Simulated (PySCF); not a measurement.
## CH4FSSi (charge −1): saddle-point search (part 4 of 4)

Continued. System: CH4FSSi, charge −1. Method: HF/STO-3G, RHF (PySCF 2.14.0). 

Geometry of the input (Å):
```
C  0.7389  1.0482  -0.4270
S  0.5570  0.0590  1.0749
Si -1.3475  -0.9169  0.3828
F  -0.7422  -2.2390  -0.4873
H  0.9911  0.3951  -1.2636
H  -0.2511  0.8415  0.4047
H  1.5414  1.7721  -0.2785
H  -1.5390  -1.6793  1.6423
```

### Trajectory as extended XYZ, continued
```
8
Properties=species:S:1:pos:R:3:forces:R:3 step=2 energy=-22209.69355
C     0.7487    1.0645   -0.4474   -0.3039   1.2008  -1.8801
S     0.5413    0.0631    1.0680    2.8590  -4.9729   4.4199
Si   -1.3683   -0.9334    0.3867   -1.0712  -1.8340  -0.4302
F    -0.7448   -2.2410   -0.4828    0.0150   0.6665   0.6417
H     1.0077    0.3997   -1.2728   -0.1056   0.0742   0.2898
H    -0.2749    0.8592    0.4243   -1.3114   4.8930  -3.1895
H     1.5680    1.7643   -0.2770   -0.3724  -0.1573   0.2875
H    -1.5292   -1.6958    1.6492    0.2904   0.1297  -0.1391
8
Properties=species:S:1:pos:R:3:forces:R:3 step=3 energy=-22209.74997
C     0.7573    1.0782   -0.4640   -0.3548   1.1709  -1.8533
S     0.5280    0.0662    1.0615    2.3227  -4.2956   3.6677
Si   -1.3855   -0.9477    0.3901   -0.9388  -1.7181  -0.4211
F    -0.7473   -2.2433   -0.4788    0.0120   0.5816   0.5730
H     1.0213    0.4040   -1.2805   -0.0095   0.0235   0.2794
H    -0.2939    0.8752    0.4395   -1.0455   4.3067  -2.4065
H     1.5896    1.7575   -0.2748   -0.2480  -0.1916   0.2816
H    -1.5209   -1.7093    1.6551    0.2618   0.1227  -0.1209
8
Properties=species:S:1:pos:R:3:forces:R:3 step=4 energy=-22209.86283
C     0.7698    1.0976   -0.4867   -0.3582   1.1257  -1.8345
S     0.5085    0.0695    1.0511    1.5742  -3.3600   2.6814
Si   -1.4099   -0.9691    0.3951   -0.7470  -1.5456  -0.3887
F    -0.7508   -2.2481   -0.4725    0.0092   0.4620   0.4739
H     1.0392    0.4110   -1.2914    0.1211  -0.0415   0.2622
H    -0.3185    0.9011    0.4589   -0.7327   3.4910  -1.3626
H     1.6195    1.7469   -0.2700   -0.0847  -0.2396   0.2642
H    -1.5091   -1.7282    1.6636    0.2181   0.1080  -0.0959
8
Properties=species:S:1:pos:R:3:forces:R:3 step=5 energy=-22210.03890
C     0.7832    1.1197   -0.5100   -0.3486   1.0333  -1.7213
S     0.4855    0.0707    1.0381    0.7370  -2.3589   1.7034
Si   -1.4374   -0.9960    0.4004   -0.5043  -1.3035  -0.3100
F    -0.7536   -2.2568   -0.4636    0.0101   0.3209   0.3520
H     1.0547    0.4208   -1.3039    0.2303  -0.0967   0.2337
H    -0.3396    0.9402    0.4753   -0.3426   2.5949  -0.4197
H     1.6522    1.7316   -0.2614    0.0562  -0.2753   0.2298
H    -1.4964   -1.7497    1.6732    0.1619   0.0853  -0.0678
8
Properties=species:S:1:pos:R:3:forces:R:3 step=6 energy=-22210.22248
C     0.7913    1.1389   -0.5250   -0.4084   0.8892  -1.4100
S     0.4642    0.0665    1.0265    0.0517  -1.6138   1.0535
Si   -1.4604   -1.0234    0.4033   -0.2518  -1.0005  -0.1914
F    -0.7518   -2.2700   -0.4523    0.0172   0.1890   0.2309
H     1.0568    0.4326   -1.3145    0.2378  -0.1138   0.1954
H    -0.3412    0.9922    0.4788    0.1495   1.8507  -0.0231
H     1.6783    1.7124   -0.2492    0.0975  -0.2633   0.1875
H    -1.4886   -1.7686    1.6806    0.1065   0.0625  -0.0427
8
Properties=species:S:1:pos:R:3:forces:R:3 step=7 energy=-22210.37220
C     0.7944    1.1578   -0.5371   -0.4392   0.7411  -1.0715
S     0.4422    0.0623    1.0166   -0.3423  -1.1584   0.6765
Si   -1.4792   -1.0495    0.4036   -0.0385  -0.7177  -0.0895
F    -0.7466   -2.2858   -0.4411    0.0235   0.0944   0.1378
H     1.0506    0.4437   -1.3229    0.2017  -0.1076   0.1544
H    -0.3268    1.0462    0.4798    0.4303   1.3363   0.0786
H     1.6989    1.6906   -0.2365    0.1012  -0.2332   0.1380
H    -1.4849   -1.7848    1.6859    0.0633   0.0451  -0.0242
8
Properties=species:S:1:pos:R:3:forces:R:3 step=8 energy=-22210.49192
C     0.7958    1.1782   -0.5506   -0.3817   0.6161  -0.8307
S     0.4175    0.0614    1.0071   -0.5500  -0.8163   0.4125
Si   -1.4953   -1.0742    0.4027    0.1106  -0.4944  -0.0259
F    -0.7394   -2.3013   -0.4317    0.0265   0.0378   0.0765
H     1.0421    0.4528   -1.3301    0.1741  -0.0975   0.1172
H    -0.3076    1.0971    0.4865    0.4764   0.9324   0.1795
H     1.7178    1.6663   -0.2258    0.1108  -0.2104   0.0830
H    -1.4823   -1.7996    1.6899    0.0333   0.0323  -0.0121
8
Properties=species:S:1:pos:R:3:forces:R:3 step=9 energy=-22210.58463
C     0.7949    1.1967   -0.5621   -0.2964   0.5080  -0.6243
S     0.3923    0.0612    1.0003   -0.6138  -0.5474   0.2478
Si   -1.5069   -1.0954    0.4002    0.1855  -0.3262   0.0034
F    -0.7280   -2.3147   -0.4237    0.0265   0.0089   0.0396
H     1.0285    0.4597   -1.3357    0.1298  -0.0824   0.0891
H    -0.2841    1.1451    0.4961    0.4481   0.6018   0.2111
H     1.7338    1.6399   -0.2184    0.1039  -0.1876   0.0375
H    -1.4821   -1.8120    1.6916    0.0166   0.0249  -0.0041
8
Properties=species:S:1:pos:R:3:forces:R:3 step=10 energy=-22210.65251
C     0.7916    1.2130   -0.5710   -0.2049   0.4127  -0.4331
S     0.3679    0.0611    0.9968   -0.5575  -0.3577   0.1687
Si   -1.5138   -1.1122    0.3954    0.1994  -0.2077   0.0096
F    -0.7117   -2.3248   -0.4171    0.0234  -0.0028   0.0193
H     1.0087    0.4643   -1.3392    0.0731  -0.0644   0.0628
H    -0.2567    1.1882    0.5075    0.3700   0.3601   0.1707
H     1.7467    1.6119   -0.2148    0.0889  -0.1602   0.0020
H    -1.4841   -1.8208    1.6906    0.0074   0.0201   0.0001
8
Properties=species:S:1:pos:R:3:forces:R:3 step=11 energy=-22210.70394
C     0.7863    1.2296   -0.5784   -0.0984   0.3186  -0.2553
S     0.3420    0.0620    0.9972   -0.4108  -0.2044   0.1376
Si   -1.5168   -1.1265    0.3869    0.1641  -0.1244  -0.0001
F    -0.6877   -2.3319   -0.4109    0.0171  -0.0049   0.0091
H     0.9786    0.4669   -1.3404    0.0117  -0.0441   0.0330
H    -0.2248    1.2295    0.5233    0.2413   0.1726   0.1002
H     1.7596    1.5782   -0.2159    0.0730  -0.1283  -0.0261
H    -1.4886   -1.8271    1.6863    0.0018   0.0149   0.0016
8
Properties=species:S:1:pos:R:3:forces:R:3 step=12 energy=-22210.73258
C     0.7810    1.2432   -0.5824   -0.0140   0.2422  -0.1291
S     0.3213    0.0642    1.0027   -0.2546  -0.0997   0.1271
Si   -1.5153   -1.1357    0.3764    0.1130  -0.0784  -0.0118
F    -0.6606   -2.3345   -0.4059    0.0104  -0.0045   0.0046
H     0.9434    0.4676   -1.3391   -0.0342  -0.0258   0.0103
H    -0.1974    1.2603    0.5404    0.1236   0.0604   0.0348
H     1.7717    1.5457   -0.2227    0.0572  -0.1037  -0.0375
H    -1.4954   -1.8302    1.6789   -0.0014   0.0095   0.0017
8
Properties=species:S:1:pos:R:3:forces:R:3 step=13 energy=-22210.75013
C     0.7766    1.2561   -0.5830    0.0420   0.1700  -0.0350
S     0.3045    0.0687    1.0135   -0.1236  -0.0345   0.1157
Si   -1.5095   -1.1415    0.3629    0.0680  -0.0482  -0.0168
F    -0.6284   -2.3341   -0.4009    0.0047  -0.0034   0.0024
H     0.8985    0.4683   -1.3354   -0.0625  -0.0068  -0.0071
H    -0.1742    1.2847    0.5586    0.0349   0.0004  -0.0233
H     1.7861    1.5097   -0.2353    0.0398  -0.0819  -0.0372
H    -1.5050   -1.8313    1.6678   -0.0033   0.0043   0.0013
8
Properties=species:S:1:pos:R:3:forces:R:3 step=14 energy=-22210.76150
C     0.7753    1.2688   -0.5808    0.0629   0.1047   0.0204
S     0.2923    0.0754    1.0274   -0.0500  -0.0143   0.0921
Si   -1.5007   -1.1449    0.3484    0.0448  -0.0258  -0.0104
F    -0.5951   -2.3325   -0.3952    0.0018  -0.0034   0.0006
H     0.8488    0.4720   -1.3306   -0.0661   0.0081  -0.0175
H    -0.1593    1.3016    0.5748   -0.0135  -0.0084  -0.0544
H     1.8029    1.4712   -0.2508    0.0246  -0.0610  -0.0316
H    -1.5157   -1.8310    1.6551   -0.0044  -0.0001   0.0008
8
Properties=species:S:1:pos:R:3:forces:R:3 step=15 energy=-22210.76948
C     0.7781    1.2809   -0.5768    0.0586   0.0525   0.0385
S     0.2824    0.0838    1.0414   -0.0180  -0.0051   0.0487
Si   -1.4907   -1.1475    0.3349    0.0317  -0.0130  -0.0017
F    -0.5634   -2.3309   -0.3887    0.0010  -0.0024  -0.0001
H     0.7998    0.4805   -1.3267   -0.0496   0.0123  -0.0175
H    -0.1527    1.3134    0.5881   -0.0351   0.0016  -0.0433
H     1.8213    1.4309   -0.2667    0.0149  -0.0439  -0.0250
H    -1.5261   -1.8304    1.6427   -0.0036  -0.0020   0.0004
8
Properties=species:S:1:pos:R:3:forces:R:3 step=16 energy=-22210.77480
C     0.7836    1.2906   -0.5711    0.0418   0.0186   0.0343
S     0.2728    0.0934    1.0554   -0.0011   0.0264  -0.0095
Si   -1.4801   -1.1493    0.3226    0.0149  -0.0125   0.0021
F    -0.5324   -2.3282   -0.3821    0.0001  -0.0007   0.0000
H     0.7519    0.4925   -1.3237   -0.0257   0.0068  -0.0069
H    -0.1516    1.3239    0.5996   -0.0373  -0.0041  -0.0046
H     1.8397    1.3883   -0.2832    0.0079  -0.0334  -0.0156
H    -1.5353   -1.8306    1.6307   -0.0007  -0.0012   0.0001
8
Properties=species:S:1:pos:R:3:forces:R:3 step=17 energy=-22210.77755
C     0.7901    1.2969   -0.5632    0.0196  -0.0023   0.0270
S     0.2625    0.1046    1.0692    0.0080   0.0593  -0.0550
Si   -1.4692   -1.1506    0.3117   -0.0032  -0.0181   0.0016
F    -0.5012   -2.3228   -0.3770   -0.0018   0.0008   0.0005
H     0.7040    0.5060   -1.3194   -0.0056  -0.0002   0.0046
H    -0.1526    1.3356    0.6075   -0.0203  -0.0185   0.0247
H     1.8563    1.3429   -0.2997    0.0012  -0.0214  -0.0040
H    -1.5413   -1.8320    1.6189    0.0021   0.0005   0.0006
8
Properties=species:S:1:pos:R:3:forces:R:3 step=18 energy=-22210.77805
C     0.7971    1.2973   -0.5576    0.0017  -0.0116   0.0260
S     0.2545    0.1121    1.0750    0.0083   0.0446  -0.0509
Si   -1.4661   -1.1503    0.3056   -0.0079  -0.0166   0.0013
F    -0.4883   -2.3199   -0.3735   -0.0017   0.0009   0.0005
H     0.6845    0.5117   -1.3156    0.0004  -0.0011   0.0056
H    -0.1531    1.3431    0.6049   -0.0004  -0.0086   0.0151
H     1.8663    1.3163   -0.3039   -0.0020  -0.0081   0.0015
H    -1.5462   -1.8299    1.6132    0.0014   0.0006   0.0009
8
Properties=species:S:1:pos:R:3:forces:R:3 step=19 energy=-22210.77825
C     0.9158    1.2317   -0.5396   -0.0117  -0.0162   0.0220
S     0.1506    0.1654    1.0812    0.0061  -0.0067  -0.0118
Si   -1.5111   -1.1039    0.1997   -0.0013  -0.0039   0.0019
F    -0.5002   -2.3377   -0.2908    0.0011   0.0006   0.0006
H     0.8582    0.4076   -1.2617   -0.0003   0.0023  -0.0011
H    -0.1596    1.3745    0.4940    0.0082   0.0204  -0.0108
H     1.9499    1.2322   -0.1680   -0.0008   0.0042  -0.0006
H    -1.7563   -1.6943    1.5298   -0.0013  -0.0007  -0.0001
8
Properties=species:S:1:pos:R:3:forces:R:3 step=20 energy=-22210.77830
C     0.9874    1.1867   -0.5226   -0.0071  -0.0081   0.0085
S     0.0926    0.1972    1.0775    0.0030  -0.0039  -0.0093
Si   -1.5364   -1.0725    0.1357    0.0031   0.0019   0.0012
F    -0.5224   -2.3422   -0.2437    0.0012  -0.0003   0.0003
H     0.9625    0.3386   -1.2184    0.0023  -0.0013  -0.0007
H    -0.1526    1.3903    0.4305   -0.0048   0.0120   0.0023
H     1.9940    1.1836   -0.0822    0.0023  -0.0009  -0.0019
H    -1.8788   -1.6084    1.4674    0.0000   0.0006  -0.0006
8
Properties=species:S:1:pos:R:3:forces:R:3 step=21 energy=-22210.77836
C     1.1402    1.0744   -0.4688    0.0097   0.0060  -0.0130
S     0.0076    0.2475    1.0648    0.0092   0.0223  -0.0174
Si   -1.5926   -0.9708    0.0120   -0.0015  -0.0022  -0.0025
F    -0.6355   -2.3247   -0.1768   -0.0001   0.0021   0.0012
H     1.1344    0.1918   -1.1204   -0.0003  -0.0042   0.0063
H    -0.0818    1.4149    0.3349   -0.0155  -0.0171   0.0234
H     2.0911    1.0365    0.0802   -0.0017  -0.0071   0.0026
H    -2.1190   -1.3987    1.3227    0.0001   0.0002  -0.0007
8
Properties=species:S:1:pos:R:3:forces:R:3 step=22 energy=-22210.77835
C     1.1072    1.0989   -0.4839    0.0018   0.0018  -0.0023
S     0.0320    0.2324    1.0702    0.0039   0.0113  -0.0073
Si   -1.5833   -0.9882    0.0442   -0.0022  -0.0029  -0.0018
F    -0.6163   -2.3274   -0.1927   -0.0004   0.0005   0.0003
H     1.0904    0.2265   -1.1489   -0.0005  -0.0009   0.0023
H    -0.0922    1.4098    0.3614   -0.0016  -0.0084   0.0080
H     2.0746    1.0620    0.0356   -0.0012  -0.0018   0.0008
H    -2.0676   -1.4426    1.3621    0.0001   0.0004   0.0000
8
Properties=species:S:1:pos:R:3:forces:R:3 step=23 energy=-22210.77835
C     1.1071    1.0997   -0.4835   -0.0005   0.0003   0.0003
S     0.0328    0.2313    1.0700    0.0017   0.0030  -0.0011
Si   -1.5826   -0.9887    0.0433   -0.0016  -0.0016  -0.0008
F    -0.6167   -2.3291   -0.1912    0.0000   0.0005   0.0003
H     1.0898    0.2281   -1.1494   -0.0004   0.0003   0.0005
H    -0.0915    1.4092    0.3621    0.0018  -0.0023   0.0007
H     2.0747    1.0620    0.0355   -0.0006   0.0001   0.0002
H    -2.0687   -1.4413    1.3612   -0.0004  -0.0002  -0.0001
8
Properties=species:S:1:pos:R:3:forces:R:3 step=24 energy=-22210.77835
C     1.1073    1.1002   -0.4835   -0.0010  -0.0007   0.0009
S     0.0333    0.2308    1.0698   -0.0006  -0.0017   0.0015
Si   -1.5825   -0.9889    0.0431    0.0003   0.0002   0.0000
F    -0.6172   -2.3299   -0.1904    0.0001  -0.0002   0.0000
H     1.0897    0.2288   -1.1497    0.0001   0.0003  -0.0005
H    -0.0911    1.4089    0.3624    0.0010   0.0015  -0.0015
H     2.0749    1.0620    0.0355    0.0003   0.0006  -0.0003
H    -2.0694   -1.4406    1.3609   -0.0001   0.0001   0.0000
```

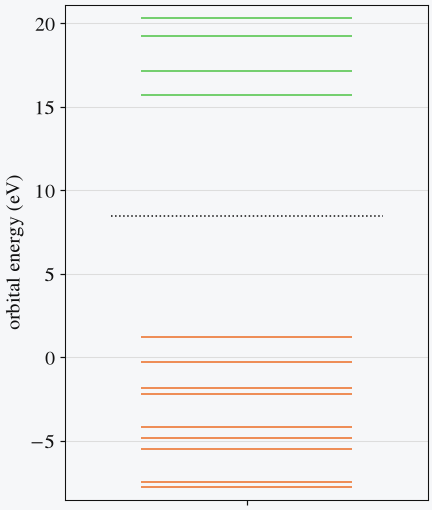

Figure 1. Orbital energies near the frontier; the dotted line parts filled from empty levels, and levels within 0.02 eV of each other stand side by side. Highest filled 1.22 eV, lowest empty 15.70 eV, 14.48 eV apart.

### Key numbers

- outcome: converged
- total energy: −816.231049 hartree
- basis functions: 32
- HOMO: 1.22 eV
- LUMO: 15.70 eV
- hardware: 1 thread of Arm Neoverse V1, 24 GiB of memory available, shared host
- wall time: 29 s
- peak memory: 0.31 GiB

Also noted for this run: dipole of an ion depends on the origin.
